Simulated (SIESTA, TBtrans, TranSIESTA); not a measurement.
# Transport through Ge chain with one bond drawn out by 0.3 Å, first of a series

How does the conductance change along a series of junctions, the first being Ge chain with one bond drawn out by 0.3 Å? The current runs along the third cell vector; the first and last atoms are layers of the leads.

Method: PBE, numerical atomic orbitals (DZP), PseudoDojo norm-conserving files converted to PSML; Green functions with half-infinite leads, in the first sound run; inputs show where later runs differ, in SIESTA 5.4.2, TranSIESTA 5.4.2 and TBtrans 5.4.2.

## Step 1: The starting structure

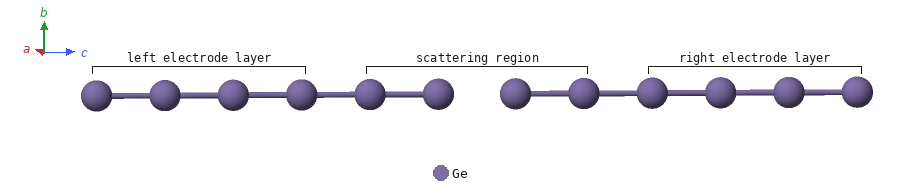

The cell as given, from the side, with the c axis across the page (germanium purple).

The cell holds 12 atoms: 12 Ge. Cell: a = 9.000 Å, b = 9.000 Å, c = 28.500 Å, α = 90.0°, β = 90.0°, γ = 90.0°. Regions: left electrode layer, 4 atoms (4 Ge); scattering region, 4 atoms (4 Ge); right electrode layer, 4 atoms (4 Ge). Vacuum lies along a and b. The structure's axis is c.

Structure file:

```xyz
12
Lattice="9.0000 0.0000 0.0000 0.0000 9.0000 0.0000 0.0000 0.0000 28.5000" Properties=species:S:1:pos:R:3
Ge    4.5000    4.5000    1.1750
Ge    4.5000    4.5000    3.5250
Ge    4.5000    4.5000    5.8750
Ge    4.5000    4.5000    8.2250
Ge    4.5000    4.5000   10.5750
Ge    4.5000    4.5000   12.9250
Ge    4.5000    4.5000   15.5750
Ge    4.5000    4.5000   17.9250
Ge    4.5000    4.5000   20.2750
Ge    4.5000    4.5000   22.6250
Ge    4.5000    4.5000   24.9750
Ge    4.5000    4.5000   27.3250
```

## Step 2: The electrode

First the electrode alone: a periodic run of one principal layer, saved for the self-energies. Its Fermi level is the reference for all that follows.

ELEC.fdf

```
SystemLabel ELEC
NumberOfAtoms 4
NumberOfSpecies 1
%block ChemicalSpeciesLabel
  1 32 Ge
%endblock ChemicalSpeciesLabel
LatticeConstant 1.0 Ang
%block LatticeVectors
  9.000000 0.000000 0.000000
  0.000000 9.000000 0.000000
  0.000000 0.000000 9.400000
%endblock LatticeVectors
AtomicCoordinatesFormat Ang
%block AtomicCoordinatesAndAtomicSpecies
  4.500000 4.500000 1.175000 1
  4.500000 4.500000 3.525000 1
  4.500000 4.500000 5.875000 1
  4.500000 4.500000 8.225000 1
%endblock AtomicCoordinatesAndAtomicSpecies
XC.Functional GGA
XC.Authors PBE
PAO.BasisSize DZP
PAO.EnergyShift 0.01 Ry
PAO.SplitNorm 0.15
Mesh.Cutoff 250 Ry
ElectronicTemperature 300 K
Spin non-polarized
MaxSCFIterations 200
SCF.MustConverge true
SCF.DM.Tolerance 0.0001
SCF.H.Tolerance 0.001 eV
SCF.Mixer.Method Pulay
SCF.Mixer.Weight 0.1
SCF.Mixer.History 10
WriteMullikenPop 1
%block kgrid.MonkhorstPack
  1 0 0 0.0
  0 1 0 0.0
  0 0 32 0.0
%endblock kgrid.MonkhorstPack
Diag.ParallelOverK true
TS.HS.Save true
TS.DE.Save true
```

Run with:

```sh
$ OMP_NUM_THREADS=1 mpirun -n 2 siesta ELEC.fdf > s0.lead.out
```

Log:

```text
[set-up: chosen lines alone; mixer, timer, moment and ruler lines and repeats of a warning are left out throughout]
                           *  WELCOME TO SIESTA  *
reinit: Reading from file ELEC.fdf
reinit: System Label: ELEC
Semicore shell(s) with 10 electrons included in the valence for Ge
%block PAO.Basis                 # Define Basis set
# WARNING: This information might be incomplete!
Ge                    4                    # Species label, number of l-shells
 n=4   0   2                         # n, l, Nzeta
   5.264      3.748
   1.000      1.000
 n=4   1   2                         # n, l, Nzeta
   6.996      5.083
   1.000      1.000
 n=3   2   1                         # n, l, Nzeta
   2.782
   1.000
 n=4   2   1                         # n, l, Nzeta
   6.996
   1.000
%endblock PAO.Basis
siesta: System type = chain
initatomlists: Number of atoms, orbitals, and projectors:      4    72    72
redata: Spin configuration                          = none
redata: Mesh Cutoff                                 =   250.0000 Ry
redata: Max. number of SCF Iter                     =      200
Total number of electrons:    56.000000
siesta: k-grid: Number of k-points = 17
Attempting to read DM from file... Failed...
InitMesh: MESH = 90 x 90 x 90 = 729000
InitMesh: Mesh cutoff (required, used) =   250.000   253.356 Ry
[...]
iscf     Eharris(eV)        E_KS(eV)     FreeEng(eV)     dDmax    Ef(eV) dHmax(eV)
   scf:    1    -9712.952248    -9710.107760    -9710.114345  0.803436 -4.015942  2.263616
   scf:    2    -9710.153744    -9710.130971    -9710.137329  0.008187 -4.084167  1.962188
   scf:    3    -9710.246621    -9710.201046    -9710.208594  0.054688 -4.540816  0.116360
   scf:    4    -9710.195691    -9710.198664    -9710.205473  0.008704 -4.627976  0.308221
   scf:    5    -9710.202229    -9710.201151    -9710.209147  0.013513 -4.477059  0.033533
   scf:    6    -9710.201208    -9710.201179    -9710.209162  0.000253 -4.479280  0.025928
   scf:    7    -9710.201359    -9710.201274    -9710.209188  0.001033 -4.486813  0.002543
mix: Pulay -- inversion failed, > SVD [rank/size] 3 / 6
   scf:    8    -9710.201265    -9710.201270    -9710.209188  0.000069 -4.486298  0.000586
SCF Convergence by DM+H criterion
max |DM_out - DM_in|         :     0.0000693805
max |H_out - H_in|      (eV) :     0.0005860076
SCF cycle converged after 8 iterations
[...]
siesta: E_KS(eV) =            -9710.2013
[...]
Max    0.000963    constrained
[...]
siesta: Final energy (eV):
siesta:  Band Struct. =   -1276.035995
siesta:       Kinetic =    7329.656105
siesta:       Hartree =    7327.908805
siesta:         Edftu =       0.000000
siesta:       Eso     =       0.000000
siesta:    Ext. field =       0.000000
siesta:         Exch. =   -2249.861815
siesta:         Corr. =    -122.582325
siesta:     Bulk bias =       0.000000
siesta:   Exch.-corr. =   -2372.444140
siesta:  Ion-electron =  -21682.175154
siesta:       Ion-ion =    -313.146885
siesta:       Ekinion =       0.000000
siesta: D3 dispersion =       0.000000
siesta:         Total =   -9710.201270
siesta:         Fermi =      -4.486298
[...]
WARNING: BASIS_ENTHALPY and BASIS_HARRIS_ENTHALPY files are deprecated. They will be removed in future releases.
[...]
Mulliken Atomic Populations:
Atom #   charge [q] valence [e]  Species
     1     0.000000   14.000000  Ge
     2    -0.000000   14.000000  Ge
     3     0.000000   14.000000  Ge
     4    -0.000000   14.000000  Ge
--------------------
 Total     0.000000
[...]
Job completed
Job completed
```

Elapsed: 5.4 s, on 2 MPI ranks of Arm Neoverse V1, shared host; peak memory 0.42 GiB.

This step gave:

```
free energy                                    : -9710.2092 eV
Fermi energy                                   : -4.486 eV
orbitals                                       : 72
largest coupling past the next principal layer : 0 eV
```

SIESTA lists orbital radii in bohr. The longest on the lead's atoms, 7.00 bohr, is 3.70 Å, so two such orbitals overlap up to 7.40 Å; the nearest atoms of layers two apart are 11.75 Å apart. The projectors of the pseudopotentials let the Hamiltonian reach a little farther than the overlap.

The open system couples each principal layer to its neighbours alone. The stored Hamiltonian has no element past the next layer.

## Step 3: The junction at zero bias, case stretch 0.3 Å

This step: PBE, numerical atomic orbitals (DZP), PseudoDojo norm-conserving files converted to PSML; open system by non-equilibrium Green functions (TranSIESTA 5.4.2).

The scattering region is made self-consistent with the leads attached; the density comes from a contour in the complex plane, and the charge is free to flow in or out.

DEV.fdf

```
SystemLabel DEV
NumberOfAtoms 12
NumberOfSpecies 1
%block ChemicalSpeciesLabel
  1 32 Ge
%endblock ChemicalSpeciesLabel
LatticeConstant 1.0 Ang
%block LatticeVectors
  9.000000 0.000000 0.000000
  0.000000 9.000000 0.000000
  0.000000 0.000000 28.500000
%endblock LatticeVectors
AtomicCoordinatesFormat Ang
%block AtomicCoordinatesAndAtomicSpecies
  4.500000 4.500000 1.175000 1
  4.500000 4.500000 3.525000 1
  4.500000 4.500000 5.875000 1
  4.500000 4.500000 8.225000 1
  4.500000 4.500000 10.575000 1
  4.500000 4.500000 12.925000 1
  4.500000 4.500000 15.575000 1
  4.500000 4.500000 17.925000 1
  4.500000 4.500000 20.275000 1
  4.500000 4.500000 22.625000 1
  4.500000 4.500000 24.975000 1
  4.500000 4.500000 27.325000 1
%endblock AtomicCoordinatesAndAtomicSpecies
XC.Functional GGA
XC.Authors PBE
PAO.BasisSize DZP
PAO.EnergyShift 0.01 Ry
PAO.SplitNorm 0.15
Mesh.Cutoff 250 Ry
ElectronicTemperature 300 K
Spin non-polarized
MaxSCFIterations 200
SCF.MustConverge true
SCF.DM.Tolerance 0.002
SCF.H.Tolerance 0.03 eV
TS.SCF.DM.Tolerance 0.0001
TS.SCF.H.Tolerance 2.205e-04 Ry
SCF.Mixer.Method Pulay
SCF.Mixer.Weight 0.1
SCF.Mixer.History 10
WriteMullikenPop 1
%block kgrid.MonkhorstPack
  1 0 0 0.0
  0 1 0 0.0
  0 0 6 0.0
%endblock kgrid.MonkhorstPack
%block TS.Elecs
  Left
  Right
%endblock TS.Elecs
%block TS.Elec.Left
  HS ELEC.TSHS
  DM-init bulk
  chemical-potential Left
  semi-inf-direction -A3
  electrode-position 1
  bulk true
  Eta 0.0001 eV
  Out-of-core true
  tbt.Out-of-core false
%endblock TS.Elec.Left
%block TS.Elec.Right
  HS ELEC.TSHS
  DM-init bulk
  chemical-potential Right
  semi-inf-direction +A3
  electrode-position end -1
  bulk true
  Eta 0.0001 eV
  Out-of-core true
  tbt.Out-of-core false
%endblock TS.Elec.Right
%block TS.ChemPots
  Left
  Right
%endblock TS.ChemPots
%block TS.ChemPot.Left
  mu V/2
  contour.eq
    begin
      C-Left
      T-Left
    end
%endblock TS.ChemPot.Left
%block TS.Contour.C-Left
  part circle
  from -50.0 eV + V/2 to -10 kT + V/2
  points 25
  method g-legendre
%endblock TS.Contour.C-Left
%block TS.Contour.T-Left
  part tail
  from prev to inf
  points 10
  method g-fermi
%endblock TS.Contour.T-Left
%block TS.ChemPot.Right
  mu -V/2
  contour.eq
    begin
      C-Right
      T-Right
    end
%endblock TS.ChemPot.Right
%block TS.Contour.C-Right
  part circle
  from -50.0 eV - V/2 to -10 kT - V/2
  points 25
  method g-legendre
%endblock TS.Contour.C-Right
%block TS.Contour.T-Right
  part tail
  from prev to inf
  points 10
  method g-fermi
%endblock TS.Contour.T-Right
TS.Elecs.Neglect.Principal true
TS.Contours.Eq.Pole 2.5 eV
%block TS.Contours.nEq
  neq
%endblock TS.Contours.nEq
%block TS.Contour.nEq.neq
  part line
  from -|V|/2 - 5 kT to |V|/2 + 5 kT
  delta 0.02 eV
  method mid-rule
%endblock TS.Contour.nEq.neq
SaveElectrostaticPotential true
DM.UseSaveDM true
SolutionMethod transiesta
TS.Voltage 0 eV
TS.SCF.dQ.Converge false
TS.Contours.nEq.Eta 0.005 eV
```

Run with:

```sh
$ OMP_NUM_THREADS=1 mpirun -n 2 siesta DEV.fdf > s0.scf0.out
```

Log:

```text
[set-up: chosen lines alone; mixer, timer, moment and ruler lines and repeats of a warning are left out throughout]
                           *  WELCOME TO SIESTA  *
reinit: Reading from file DEV.fdf
reinit: System Label: DEV
Semicore shell(s) with 10 electrons included in the valence for Ge
# WARNING: This information might be incomplete!
siesta: System type = chain
initatomlists: Number of atoms, orbitals, and projectors:     12   216   216
redata: Spin configuration                          = none
redata: Mesh Cutoff                                 =   250.0000 Ry
redata: Max. number of SCF Iter                     =      200
Total number of electrons:   168.000000
siesta: k-grid: Number of k-points = 4
ts: Voltage                                         =    0.0000 Volts
ts: Electronic temperature                          =  300.000000 K
ts: Solution method                                 =    BTD
ts:           >> Electrodes <<
ts: >> Left
ts:   Semi-infinite direction for electrode         = negative wrt. E3
ts:   Chemical shift                                =    0.000000 eV
ts:   Electronic temperature                        =  300.000000 K
ts:   Bulk H, S in electrode region                 =    T
ts: >> Right
ts:   Semi-infinite direction for electrode         = positive wrt. E3
ts:   Chemical shift                                =    0.000000 eV
ts:   Electronic temperature                        =  300.000000 K
ts:   Bulk H, S in electrode region                 =    T
ts:            >> Residual contour <<
ts:    Number of poles                              =   16
ts:          >> Equilibrium contour <<
 Left principal cell is perfect!
 Right principal cell is perfect!
Attempting to read DM, EDM from TSDE file... Failed...
Attempting to read DM from file... Failed...
transiesta: Initialization run using siesta
InitMesh: MESH = 90 x 90 x 288 = 2332800
InitMesh: Mesh cutoff (required, used) =   250.000   276.377 Ry
[...]
iscf     Eharris(eV)        E_KS(eV)     FreeEng(eV)     dDmax    Ef(eV) dHmax(eV)
   scf:    1   -29139.111765   -29130.028743   -29130.058704  0.832406 -4.028698  4.538843
   scf:    2   -29129.760694   -29130.156886   -29130.183253  0.041375 -4.159123  2.313203
   scf:    3   -29129.952018   -29130.283635   -29130.308507  0.029768 -4.138162  3.457437
   scf:    4   -29130.504826   -29130.405802   -29130.428653  0.029434 -4.283174  2.384077
   scf:    5   -29130.568156   -29130.514395   -29130.536910  0.025082 -4.491708  0.699620
   scf:    6   -29130.534258   -29130.527970   -29130.550967  0.012619 -4.564538  0.073224
   scf:    7   -29130.528259   -29130.528262   -29130.551318  0.001847 -4.558076  0.068392
   scf:    8   -29130.528053   -29130.528346   -29130.551397  0.001434 -4.548089  0.046280
   scf:    9   -29130.527792   -29130.528371   -29130.551389  0.001927 -4.535820  0.057728
   scf:   10   -29130.528477   -29130.528548   -29130.551568  0.001047 -4.539714  0.012038
SCF Convergence by DM+H criterion
max |DM_out - DM_in|         :     0.0010465743
max |H_out - H_in|      (eV) :     0.0120375906
SCF cycle converged after 10 iterations
[...]
*  WELCOME TO TRANSIESTA  *
[...]
transiesta: Initializing bulk DM in electrodes.
[...]
transiesta: Charge distribution, target =    168.00000
Total charge                  [Q]  :    168.02007
Device                        [D]  :     55.02574
Left                          [E1] :    55.01291
Left                 / device [C1] :     0.99071
Right                         [E2] :    55.01291
Right                / device [C2] :     0.99071
Other                         [O]  :      0.98709
Excess charge                [dQ]  :  2.00732E-02
ts-q:         D        E1        C1        E2        C2         dQ
ts-q:    55.098    55.013     1.034    55.013     1.034  0.178E+00
[...]
iscf     Eharris(eV)        E_KS(eV)     FreeEng(eV)     dDmax    Ef(eV) dHmax(eV)
ts-scf:    1   -33479.527887   -33478.082407   -33478.082407  0.046758 -4.539714  1.066521
ts-q:    54.723    55.013     0.930    55.013     0.930 -0.403E+00
ts-scf:    2   -33467.575803   -33473.281310   -33473.281310  0.100694 -4.539714  2.152635
ts-q:    55.010    55.013     0.991    55.013     0.991  0.554E-02
ts-scf:    3   -33479.529464   -33476.504368   -33476.504368  0.058968 -4.539714  0.139136
ts-q:    55.001    55.013     0.992    55.013     0.992 -0.283E-02
ts-scf:    4   -33476.454088   -33476.479646   -33476.479646  0.001587 -4.539714  0.048098
ts-q:    55.001    55.013     0.988    55.013     0.988 -0.108E-01
ts-scf:    5   -33476.274623   -33476.377443   -33476.377443  0.004424 -4.539714  0.024351
ts-q:    55.017    55.013     0.992    55.013     0.992  0.132E-01
ts-scf:    6   -33476.777946   -33476.577849   -33476.577849  0.003705 -4.539714  0.104219
ts-q:    54.995    55.013     0.984    55.013     0.984 -0.246E-01
ts-scf:    7   -33475.918202   -33476.250653   -33476.250653  0.007611 -4.539714  0.098361
ts-q:    54.992    55.013     0.983    55.013     0.984 -0.277E-01
ts-scf:    8   -33476.198017   -33476.224489   -33476.224489  0.000579 -4.539714  0.114290
ts-q:    55.002    55.013     0.987    55.013     0.987 -0.117E-01
ts-scf:    9   -33476.504327   -33476.364062   -33476.364062  0.003327 -4.539714  0.026688
ts-q:    55.006    55.013     0.988    55.013     0.988 -0.479E-02
ts-scf:   10   -33476.471715   -33476.417740   -33476.417740  0.001009 -4.539714  0.012091
mix: Pulay -- inversion failed, > SVD [rank/size] 6 / 9
ts-q:    55.005    55.013     0.988    55.013     0.988 -0.648E-02
ts-scf:   11   -33476.400092   -33476.408965   -33476.408965  0.000120 -4.539714  0.000898
ts-q:    55.005    55.013     0.988    55.013     0.988 -0.663E-02
ts-scf:   12   -33476.406546   -33476.407760   -33476.407760  0.000028 -4.539714  0.000139
SCF Convergence by DM+H criterion
max |DM_out - DM_in|         :     0.0000281552
max |H_out - H_in|      (eV) :     0.0001391744
     Q(TS) - Q(dev)          :    -0.0066325598
SCF cycle converged after 12 iterations
[...]
siesta: E_KS(eV) =           -29130.5945
[...]
Max    0.729300    constrained
[...]
Max    0.729300    constrained
[...]
transiesta: Charge distribution, target =    168.00000
Total charge                  [Q]  :    167.99337
Device                        [D]  :     55.00453
Left                          [E1] :    55.01291
Left                 / device [C1] :     0.98796
Right                         [E2] :    55.01291
Right                / device [C2] :     0.98796
Other                         [O]  :      0.98709
Excess charge                [dQ]  : -6.63256E-03
[...]
siesta: Final energy (eV):
siesta:  Band Struct. =   -3833.116934
siesta:       Kinetic =   21988.479357
siesta:       Hartree =   21863.123745
siesta:         Edftu =       0.000000
siesta:       Eso     =       0.000000
siesta:    Ext. field =       0.000000
siesta:         Exch. =   -6748.879075
siesta:         Corr. =    -367.536600
siesta:     Bulk bias =       0.000000
siesta:   Exch.-corr. =   -7116.415675
siesta:  Ion-electron =  -64811.128596
siesta:       Ion-ion =   -1054.653289
siesta:       Ekinion =       0.000000
siesta: D3 dispersion =       0.000000
siesta:         Total =  -29130.594458
ts:         E-dN  =       0.000000
ts:     Band Stru =   -1286.630698
ts:       Kinetic =    7334.685338
ts:      Ion-elec =  -54503.147880
ts:         Total =  -33476.407760
siesta:         Fermi =      -4.539714
siesta: Atomic forces (eV/Ang):
siesta:      1    0.000000    0.000000   -0.000202
siesta:      2    0.000000    0.000000    0.005912
siesta:      3    0.000000    0.000000   -0.008490
siesta:      4    0.000000    0.000000    0.098129
siesta:      5    0.000000    0.000000    0.070067
siesta:      6    0.000000    0.000000    0.729299
siesta:      7    0.000000    0.000000   -0.729300
siesta:      8   -0.000000    0.000000   -0.070067
siesta:      9    0.000000    0.000000   -0.098129
siesta:     10    0.000000    0.000000    0.008490
siesta:     11    0.000000    0.000000   -0.005912
siesta:     12    0.000000    0.000000    0.000202
siesta: ----------------------------------------
siesta:    Tot    0.000000    0.000000    0.000000
[...]
WARNING: BASIS_ENTHALPY and BASIS_HARRIS_ENTHALPY files are deprecated. They will be removed in future releases.
[...]
Mulliken Atomic Populations:
Atom #   charge [q] valence [e]  Species
     1     0.000000   14.000000  Ge
     2     0.000000   14.000000  Ge
     3    -0.000213   14.000213  Ge
     4    -0.000224   14.000224  Ge
     5    -0.004282   14.004282  Ge
     6     0.008036   13.991964  Ge
     7     0.008036   13.991964  Ge
     8    -0.004282   14.004282  Ge
     9    -0.000224   14.000224  Ge
    10    -0.000213   14.000213  Ge
    11     0.000000   14.000000  Ge
    12    -0.000000   14.000000  Ge
--------------------
 Total     0.006633
[...]
dhscf: Vacuum level (max, mean) =    0.016058   -0.003126 eV
[...]
Job completed
Job completed
```

It took 33 s on 2 MPI ranks; peak memory 0.69 GiB.

This step gave:

```yaml
orbitals: 216
excess_charge_of_the_open_region: -0.00663 e
```

The open region is not held to a fixed charge; it ends 0.0066 electron under neutrality, which is small.

(Part 1 of 3 ends here.)

[Logs are printed without paths, hosts, clocks, repeated set-up lines and the standing remarks that a program may print on its own settings, such as how far it seeks lower states.]

[Hosts, paths, dates, database ids (printed as entryN), source tags and the programs' standing remarks are cut or masked in the printed files.]

[The hand estimate by Mott's formula is printed only where it lies within 25 % of the full integral.]
